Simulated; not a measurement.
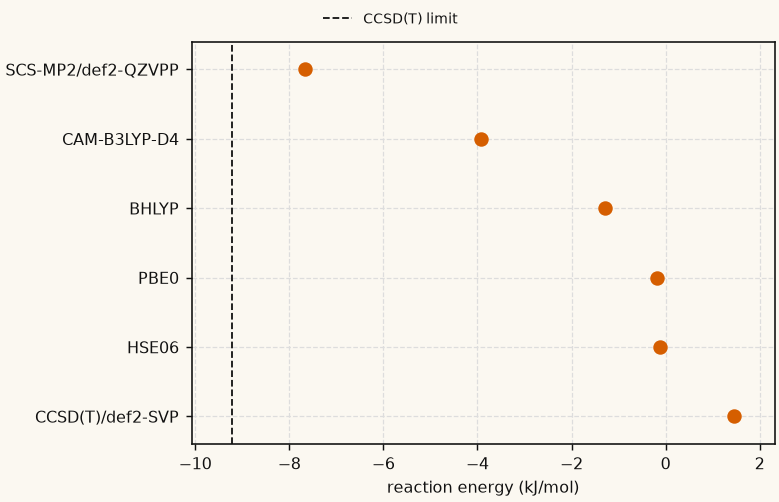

Electronic reaction energy of CH₂F₂O (OC(F)F) + C₂H₆O (CCO) → C₃H₆F₂O (CCOC(F)F) + H₂O (O) (SMILES in brackets) at several levels (functionals in def2-TZVPP unless a basis is named), isolated molecules at PBE0-D4 triple-zeta geometries, minima by their frequencies, no zero-point or thermal terms. The line is frozen-core CCSD(T) at the basis limit (MP2 extrapolated from triple and quadruple zeta, plus CCSD(T) less MP2 in a smaller set). No dispersion term is added to BHLYP, PBE0 and HSE06. The distance of SCS-MP2/def2-QZVPP and CCSD(T)/def2-SVP to the limit includes basis error.

Which level comes closest to the line (CCSD(T) limit), and which misses most?

Answer. Closest SCS-MP2/def2-QZVPP (−7.7 kJ/mol), against −9.2 kJ/mol; farthest CCSD(T)/def2-SVP (1.5 kJ/mol).

Give the values.

Answer.
| level | kJ/mol | less CCSD(T) limit |
| --- | --- | --- |
| SCS-MP2/def2-QZVPP | −7.7 | 1.6 |
| CAM-B3LYP-D4 | −3.9 | 5.3 |
| BHLYP | −1.3 | 7.9 |
| PBE0 | −0.2 | 9.0 |
| HSE06 | −0.1 | 9.1 |
| CCSD(T)/def2-SVP | 1.5 | 10.7 |
| CCSD(T) limit | −9.2 | 0.0 |

Note: one conformer of each flexible molecule.
